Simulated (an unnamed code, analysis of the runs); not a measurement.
# linear Sn chain: one bond drawn out, part 3 of 4

Aim: how does the conductance of a linear Sn chain fall as one bond is opened?

unnamed code; DFT PBEsol, plane waves, PAW; relaxation of a chain's period (the session's first sound run).

So far, conductance of the junction (G₀): step 4 (transmission between the leads, stretch of the bond -0.2 Å) 2.94; step 5 (stretch of the bond 0.3 Å) 2.83. Also conductance of the lead as this run defines it (G₀): step 3 (bands of the perfect wire) 3.00.

## Step 6: Landauer integrals

This step: Landauer integrals over the computed T(E), interpolated linearly between its energies (analysis of the runs above).

Conductance and thermopower are moments of T(E) over the thermal window; sliding the window along E stands for a gate that leaves T(E) rigid.

Numbers from this step:

```
conductance at 300 K, interpolated from T(E) : 2.834 G₀
thermopower at 300 K                         : -0.1515 μV/K
Lorenz number over L0                        : 0.9978
```

T(E) held rigid; rough near sharp steps of T(E). The conductance at 300 K by shift of the leads' level:

| shift of the leads' level (eV) | conductance at 300 K (G₀) |
| --- | --- |
| -1.50 | 0.946 |
| -1.25 | 0.948 |
| -1.00 | 0.954 |
| -0.75 | 2.07 |
| -0.50 | 2.60 |
| -0.25 | 2.77 |
| 0.00 | 2.83 |
| 0.25 | 2.82 |
| 0.50 | 2.77 |
| 0.75 | 2.73 |
| 1.00 | 2.72 |
| 1.25 | 2.72 |
| 1.50 | 2.73 |

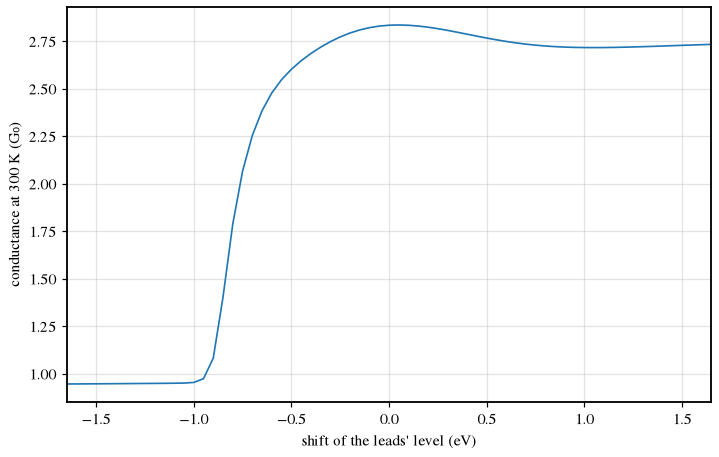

Conductance at 300 K, plotted against shift of the leads' level.

T(E) held rigid; rough near sharp steps of T(E). Table of thermopower at 300 K by shift of the leads' level:

| shift of the leads' level (eV) | thermopower at 300 K (μV/K) |
| --- | --- |
| -1.50 | -0.0516 |
| -1.25 | -0.0609 |
| -1.00 | -2.01 |
| -0.75 | -16.3 |
| -0.50 | -2.79 |
| -0.25 | -1.20 |
| 0.00 | -0.152 |
| 0.25 | 0.437 |
| 0.50 | 0.511 |
| 0.75 | 0.263 |
| 1.00 | 0.0297 |
| 1.25 | -0.0758 |
| 1.50 | -0.0968 |

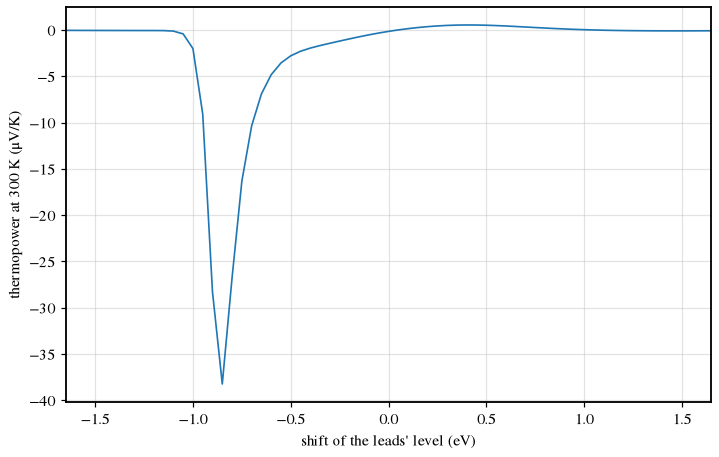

Thermopower at 300 K, plotted against shift of the leads' level.

The two levels move by half the bias each and T(E) is held rigid. Current from the zero-bias T(E) against bias:

| bias (V) | current from the zero-bias T(E) (μA) |
| --- | --- |
| 0.000 | 0 |
| 0.100 | 22.0 |
| 0.200 | 43.9 |
| 0.300 | 65.8 |
| 0.400 | 87.6 |
| 0.500 | 109 |
| 0.600 | 131 |
| 0.700 | 152 |
| 0.800 | 174 |
| 0.900 | 195 |
| 1.000 | 216 |
| 1.100 | 236 |
| 1.200 | 257 |
| 1.300 | 277 |
| 1.400 | 296 |
| 1.500 | 315 |
| 1.600 | 333 |
| 1.700 | 350 |
| 1.800 | 365 |
| 1.900 | 380 |
| 2.000 | 394 |

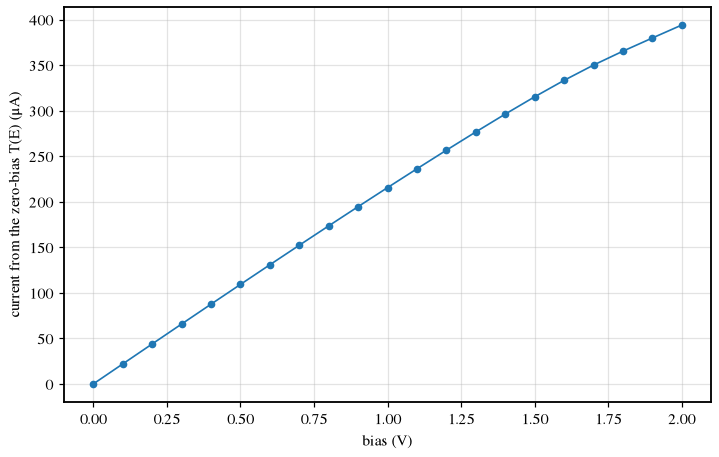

Current from the zero-bias T(E), plotted against bias.

By hand, Mott's formula: S = −(π²k²T/3e) d ln T/dE, and π²k²T/3e = 7.33 μV/K × eV at 300 K. The computed T is 2.83 at -0.075 eV and 2.84 at +0.065 eV, so d ln T/dE ≈ 0.0221 per eV and S ≈ -0.162 μV/K, against -0.152 from the integrals.

The thermopower is -0.152 μV/K. The Lorenz ratio is 1.00, where the Wiedemann-Franz law gives 1. Moving the level by up to 0.1 eV either way gives -0.52 to 0.14 μV/K.

## Step 7: Transmission between the leads, stretch of the bond 0.7 Å

This step: DFT PBEsol, plane waves, PAW; transmission of a junction in a chain (unnamed code).

The bond is now opened by 0.7 Å, the other bonds kept.

The cell differs from the one that the last finished run ended in (c 32.646 → 33.046 Å).

File input.yaml:

```yaml
crystal:
  lattice:
    - [7.5, 0.0, 0.0]
    - [0.0, 7.5, 0.0]
    - [0.0, 0.0, 33.0459303262]
  atoms:
    - { symbol: Sn, position: [0.5, 0.5, 0.0] }
    - { symbol: Sn, position: [0.5, 0.5, 0.081568113] }
    - { symbol: Sn, position: [0.5, 0.5, 0.163136227] }
    - { symbol: Sn, position: [0.5, 0.5, 0.24470434] }
    - { symbol: Sn, position: [0.5, 0.5, 0.326272454] }
    - { symbol: Sn, position: [0.5, 0.5, 0.407840567] }
    - { symbol: Sn, position: [0.5, 0.5, 0.510591319] }
    - { symbol: Sn, position: [0.5, 0.5, 0.592159433] }
    - { symbol: Sn, position: [0.5, 0.5, 0.673727546] }
    - { symbol: Sn, position: [0.5, 0.5, 0.75529566] }
    - { symbol: Sn, position: [0.5, 0.5, 0.836863773] }
    - { symbol: Sn, position: [0.5, 0.5, 0.918431887] }
kpoints:
  mp_grid: { grid: [1, 1, 4] }
scf:
  occupations: { method: fermi_dirac, width: 0.05 }
hamiltonian:
  xc: pbesol
output:
  transmission:
    e_range: [-2, 2]
    de: 0.035
    kmesh: [1, 1]
    reduced_basis: true
    leads: [[11, 0]]
  dos: { projected: true, e_range: [-4, 3] }
  write_potential: true
  write_density: true
  volumetric_format: npy
```

Launch:

```bash
$ dft run input.yaml --threads 4 --pin off --max-ram 8192MiB --backend cpu --events-out ev --progress --plain --runs-dir out
```

Numbers of over 12 decimals in the logs are rounded to 6 here.

Log:

```text
[...]
Crystal: 12 atoms, lattice volume = 1858.834 Å³
Basis set: ecut = 420 eV, 36359 PW (Γ)
Bands: 101, of which v1, the nominal top of the filled ones, is band 84 counted from 1 (83 counted from 0)
Symmetry: 16 space group operations
[...]
k-points: 3 of 4
[...]
basis      : 497 plane waves across, 42 finite elements along
  points     : 1, standing for a mesh of 1 x 1
[...]
filled         : 10.7 meV under the level at which it is neutral
    channels       : 3.000000e0 a spin
[...]
junction   : crystal 0 to crystal 0, -0.65 to 29.70 Å
    transmission   : 2.149443e0 a spin
[...]
conductance    : 2.9549e14 S/m² at 300 K (2.9546e14 on every other energy)
[...]
resistance     : 9.6433e-4 Ω µm² beyond half of each lead's own
[key lines of the parts left out:]
SCF converged after 9 iterations
Free energy (F): -71378.168399 eV
Fermi energy:    -1.811824 eV
```

Wall time 60 s (4 threads of Arm Neoverse V1, shared host); peak memory 3 GiB; 3.5 min of CPU time.

The transmission, one spin by energy, zero at the Fermi level:

| energy (eV) | transmission, one spin |
| --- | --- |
| -2.0000 | 0.702 |
| -1.7550 | 0.710 |
| -1.5100 | 0.719 |
| -1.2650 | 0.730 |
| -0.9850 | 0.743 |
| -0.7400 | 1.08 |
| -0.4950 | 1.55 |
| -0.2500 | 1.93 |
| -0.0050 | 2.15 |
| 0.2400 | 2.09 |
| 0.4850 | 1.94 |
| 0.7650 | 1.85 |
| 1.0100 | 1.83 |
| 1.2550 | 1.85 |
| 1.5000 | 1.89 |
| 1.7450 | 1.92 |

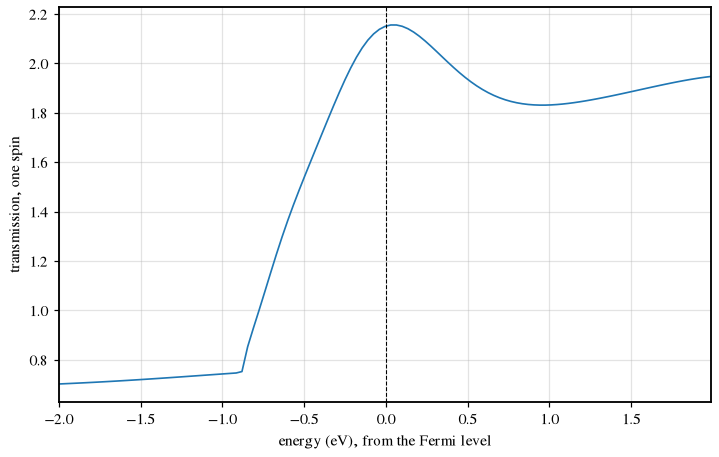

Transmission, one spin against energy.

The conductance is 2.15 G₀, with 3 channels a spin open in the lead. The conductance is 0.76 times that of the last run that gave one. The lead's Hamiltonian steps by 11.7 meV, which the program lets pass, though it counts in the error estimate.

## Step 8: Transmission, stretch of the bond 1.2 Å

The bond is now opened by 1.2 Å, the other bonds kept.

The cell differs from the one that the last finished run ended in (c 33.046 → 33.546 Å).

input.yaml, the sections that differ from step 7:

```yaml
crystal:
  lattice:
    - [7.5, 0.0, 0.0]
    - [0.0, 7.5, 0.0]
    - [0.0, 0.0, 33.5459303262]
  atoms:
    - { symbol: Sn, position: [0.5, 0.5, 0.0] }
    - { symbol: Sn, position: [0.5, 0.5, 0.080352346] }
    - { symbol: Sn, position: [0.5, 0.5, 0.160704692] }
    - { symbol: Sn, position: [0.5, 0.5, 0.241057037] }
    - { symbol: Sn, position: [0.5, 0.5, 0.321409383] }
    - { symbol: Sn, position: [0.5, 0.5, 0.401761729] }
    - { symbol: Sn, position: [0.5, 0.5, 0.517885925] }
    - { symbol: Sn, position: [0.5, 0.5, 0.598238271] }
    - { symbol: Sn, position: [0.5, 0.5, 0.678590617] }
    - { symbol: Sn, position: [0.5, 0.5, 0.758942963] }
    - { symbol: Sn, position: [0.5, 0.5, 0.839295308] }
    - { symbol: Sn, position: [0.5, 0.5, 0.919647654] }
# kpoints, scf, hamiltonian, output: as in step 7
```

Log:

```text
[...]
Crystal: 12 atoms, lattice volume = 1886.959 Å³
Basis set: ecut = 420 eV, 36929 PW (Γ)
Bands: 101, of which v1, the nominal top of the filled ones, is band 84 counted from 1 (83 counted from 0)
Symmetry: 16 space group operations
[...]
k-points: 3 of 4
[...]
basis      : 497 plane waves across, 42 finite elements along
  points     : 1, standing for a mesh of 1 x 1
[...]
filled         : 25.5 meV under the level at which it is neutral
    channels       : 3.000000e0 a spin
[...]
junction   : crystal 0 to crystal 0, -0.65 to 30.20 Å
    transmission   : 1.098475e0 a spin
[...]
conductance    : 1.5075e14 S/m² at 300 K (1.5073e14 on every other energy)
[...]
resistance     : 4.2135e-3 Ω µm² beyond half of each lead's own
[key lines of the parts left out:]
SCF converged after 10 iterations
Free energy (F): -71377.918604 eV
Fermi energy:    -1.840034 eV
```

The job ended after 39 s (4 threads; peak memory 3 GiB).

The conductance is 1.09 G₀, with 3 channels a spin open in the lead. The conductance is 0.51 times that of the last run that gave one. The lead's Hamiltonian steps by 13.1 meV, which the program lets pass, though it counts in the error estimate.

## Step 9: The open system, stretch of the bond 1.8 Å

The bond is now opened by 1.8 Å, the other bonds kept.

The cell differs from the one that the last finished run ended in (c 33.546 → 34.146 Å).

File input.yaml:

```yaml
crystal:
  lattice:
    - [7.5, 0.0, 0.0]
    - [0.0, 7.5, 0.0]
    - [0.0, 0.0, 34.1459303262]
  atoms:
    - { symbol: Sn, position: [0.5, 0.5, 0.0] }
    - { symbol: Sn, position: [0.5, 0.5, 0.078940423] }
    - { symbol: Sn, position: [0.5, 0.5, 0.157880847] }
    - { symbol: Sn, position: [0.5, 0.5, 0.23682127] }
    - { symbol: Sn, position: [0.5, 0.5, 0.315761693] }
    - { symbol: Sn, position: [0.5, 0.5, 0.394702116] }
    - { symbol: Sn, position: [0.5, 0.5, 0.52635746] }
    - { symbol: Sn, position: [0.5, 0.5, 0.605297884] }
    - { symbol: Sn, position: [0.5, 0.5, 0.684238307] }
    - { symbol: Sn, position: [0.5, 0.5, 0.76317873] }
    - { symbol: Sn, position: [0.5, 0.5, 0.842119153] }
    - { symbol: Sn, position: [0.5, 0.5, 0.921059577] }
kpoints:
  mp_grid: { grid: [1, 1, 4] }
scf:
  occupations: { method: fermi_dirac, width: 0.05 }
hamiltonian:
  xc: pbesol
output:
  transmission:
    e_range: [-2, 2]
    de: 0.035
    kmesh: [1, 1]
    reduced_basis: true
    leads: [[11, 0]]
  dos: { projected: true, e_range: [-4, 3] }
  write_potential: true
  write_density: true
  volumetric_format: npy
  elf: true
```

Log:

```text
[...]
Crystal: 12 atoms, lattice volume = 1920.709 Å³
Basis set: ecut = 420 eV, 37563 PW (Γ)
Bands: 101, of which v1, the nominal top of the filled ones, is band 84 counted from 1 (83 counted from 0)
Symmetry: 16 space group operations
[...]
k-points: 3 of 4
[...]
points     : 1, standing for a mesh of 1 x 1
[...]
filled         : 33.3 meV under the level at which it is neutral
    channels       : 3.000000e0 a spin
[...]
junction   : crystal 0 to crystal 0, -0.65 to 30.80 Å
    transmission   : 3.628054e-1 a spin
[...]
conductance    : 4.9813e13 S/m² at 300 K (4.9808e13 on every other energy)
[...]
resistance     : 1.7655e-2 Ω µm² beyond half of each lead's own
[key lines of the parts left out:]
SCF converged after 11 iterations
Free energy (F): -71377.783670 eV
Fermi energy:    -1.874247 eV
```

The job ended after 40 s (4 threads; peak memory 3.1 GiB; 2.5 min of CPU time).

The conductance is 0.362 G₀, with 3 channels a spin open in the lead. The conductance is 0.33 times that of the last run that gave one. The lead's Hamiltonian steps by 12.3 meV, which the program lets pass, though it counts in the error estimate.

## Step 10: Conductance and thermopower from T(E)

This step: Landauer integrals over the computed T(E), interpolated linearly between its energies (analysis of the runs above).

This step gave:

```yaml
conductance_at_300_k_interpolated_from_t_e: 0.3615 G₀
thermopower_at_300_k: -2.380 μV/K
lorenz_number_over_l0: 0.9848
```

T(E) held rigid; rough near sharp steps of T(E). Conductance at 300 K against shift of the leads' level:

| shift of the leads' level (eV) | conductance at 300 K (G₀) |
| --- | --- |
| -1.6 | 0.107 |
| -1.4 | 0.116 |
| -1.2 | 0.125 |
| -1.0 | 0.136 |
| -0.8 | 0.154 |
| -0.6 | 0.188 |
| -0.4 | 0.236 |
| -0.2 | 0.308 |
| 0.0 | 0.361 |
| 0.2 | 0.362 |
| 0.4 | 0.349 |
| 0.6 | 0.346 |
| 0.8 | 0.354 |
| 1.0 | 0.367 |
| 1.2 | 0.386 |
| 1.4 | 0.409 |
| 1.6 | 0.436 |

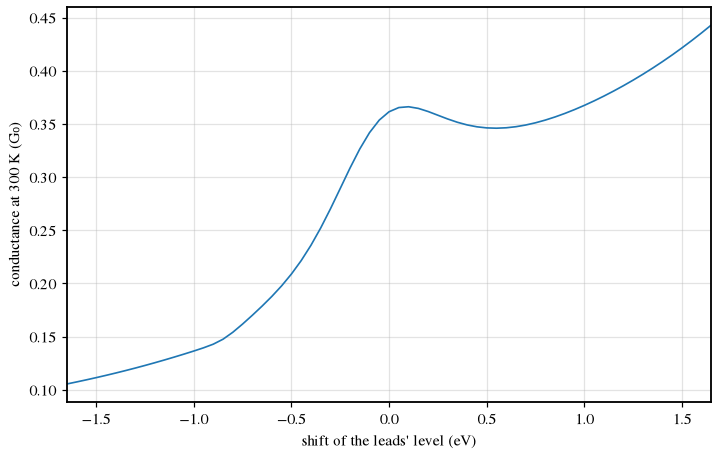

Conductance at 300 K, plotted against shift of the leads' level.

T(E) held rigid; rough near sharp steps of T(E). The thermopower at 300 K by shift of the leads' level:

| shift of the leads' level (eV) | thermopower at 300 K (μV/K) |
| --- | --- |
| -1.6 | -2.66 |
| -1.4 | -2.85 |
| -1.2 | -3.02 |
| -1.0 | -3.18 |
| -0.8 | -6.79 |
| -0.6 | -7.43 |
| -0.4 | -9.54 |
| -0.2 | -8.82 |
| 0.0 | -2.38 |
| 0.2 | 1.30 |
| 0.4 | 0.894 |
| 0.6 | -0.300 |
| 0.8 | -1.14 |
| 1.0 | -1.63 |
| 1.2 | -1.95 |
| 1.4 | -2.22 |
| 1.6 | -2.46 |

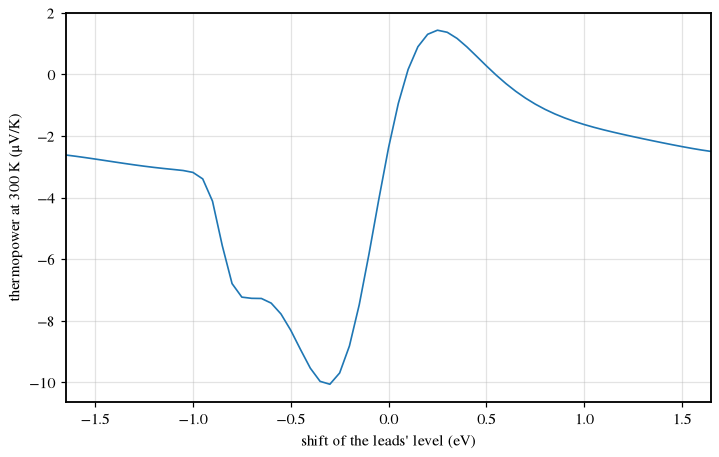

Thermopower at 300 K, plotted against shift of the leads' level.

The two levels move by half the bias each and T(E) is held rigid. Current from the zero-bias T(E) against bias:

| bias (V) | current from the zero-bias T(E) (μA) |
| --- | --- |
| 0.000 | 0 |
| 0.100 | 2.80 |
| 0.200 | 5.56 |
| 0.300 | 8.27 |
| 0.400 | 10.9 |
| 0.500 | 13.5 |
| 0.600 | 15.9 |
| 0.700 | 18.3 |
| 0.800 | 20.6 |
| 0.900 | 22.8 |
| 1.000 | 25.0 |
| 1.100 | 27.1 |
| 1.200 | 29.2 |
| 1.300 | 31.3 |
| 1.400 | 33.3 |
| 1.500 | 35.3 |
| 1.600 | 37.3 |
| 1.700 | 39.2 |
| 1.800 | 41.2 |
| 1.900 | 43.1 |
| 2.000 | 45.1 |

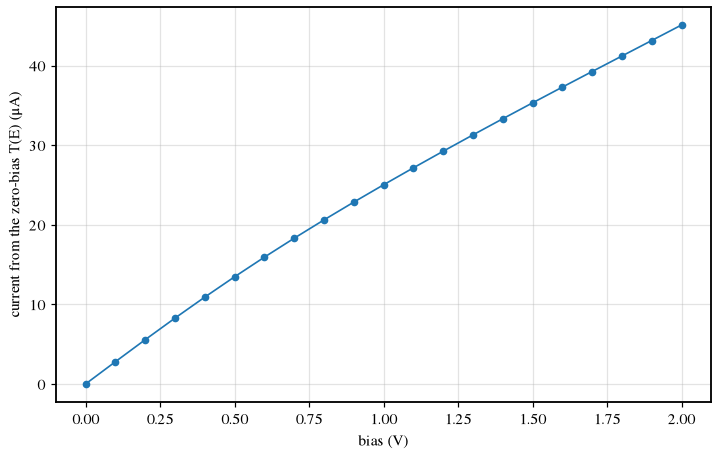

Current from the zero-bias T(E), plotted against bias.

The thermopower is -2.38 μV/K. The Lorenz ratio is 0.98, where the Wiedemann-Franz law gives 1. Moving the level by up to 0.1 eV either way gives -5.8 to 0.16 μV/K.

## Step 11: Transmission, stretch of the bond 2.5 Å

This step: DFT PBEsol, plane waves, PAW; transmission of a junction in a chain (unnamed code).

The bond is now opened by 2.5 Å, the other bonds kept.

The cell differs from the one that the last finished run ended in (c 34.146 → 34.846 Å).

File input.yaml:

```yaml
crystal:
  lattice:
    - [7.5, 0.0, 0.0]
    - [0.0, 7.5, 0.0]
    - [0.0, 0.0, 34.8459303262]
  atoms:
    - { symbol: Sn, position: [0.5, 0.5, 0.0] }
    - { symbol: Sn, position: [0.5, 0.5, 0.077354634] }
    - { symbol: Sn, position: [0.5, 0.5, 0.154709268] }
    - { symbol: Sn, position: [0.5, 0.5, 0.232063903] }
    - { symbol: Sn, position: [0.5, 0.5, 0.309418537] }
    - { symbol: Sn, position: [0.5, 0.5, 0.386773171] }
    - { symbol: Sn, position: [0.5, 0.5, 0.535872195] }
    - { symbol: Sn, position: [0.5, 0.5, 0.613226829] }
    - { symbol: Sn, position: [0.5, 0.5, 0.690581463] }
    - { symbol: Sn, position: [0.5, 0.5, 0.767936097] }
    - { symbol: Sn, position: [0.5, 0.5, 0.845290732] }
    - { symbol: Sn, position: [0.5, 0.5, 0.922645366] }
kpoints:
  mp_grid: { grid: [1, 1, 4] }
scf:
  occupations: { method: fermi_dirac, width: 0.05 }
hamiltonian:
  xc: pbesol
output:
  transmission:
    e_range: [-2, 2]
    de: 0.035
    kmesh: [1, 1]
    reduced_basis: true
    leads: [[11, 0]]
  dos: { projected: true, e_range: [-4, 3] }
  write_potential: true
  write_density: true
  volumetric_format: npy
```

Log:

```text
[...]
Crystal: 12 atoms, lattice volume = 1960.084 Å³
Basis set: ecut = 420 eV, 38405 PW (Γ)
Bands: 101, of which v1, the nominal top of the filled ones, is band 84 counted from 1 (83 counted from 0)
Symmetry: 16 space group operations
[...]
k-points: 3 of 4
[...]
points     : 1, standing for a mesh of 1 x 1
[...]
filled         : 34.9 meV under the level at which it is neutral
    channels       : 3.000000e0 a spin
[...]
junction   : crystal 0 to crystal 0, -0.65 to 31.50 Å
    transmission   : 8.310208e-2 a spin
[...]
conductance    : 1.1435e13 S/m² at 300 K (1.1436e13 on every other energy)
[...]
resistance     : 8.5029e-2 Ω µm² beyond half of each lead's own
[key lines of the parts left out:]
SCF converged after 11 iterations
Free energy (F): -71377.727194 eV
Fermi energy:    -1.914424 eV
```

The job ended after 41 s (4 threads; peak memory 3.1 GiB; 2.5 min of CPU time).

The conductance is 0.0830 G₀, with 3 channels a spin open in the lead. The conductance is 0.23 times that of the last run that gave one. The lead's Hamiltonian steps by 12.6 meV, which the program lets pass, though it counts in the error estimate.

(Continued in part 4 of 4.)

[Logs are printed without paths, hosts, clocks, repeated set-up lines and the standing remarks that a program may print on its own settings, such as how far it seeks lower states.]

[Hosts, paths, dates, database ids (printed as entryN), source tags and the programs' standing remarks are cut or masked in the printed files.]
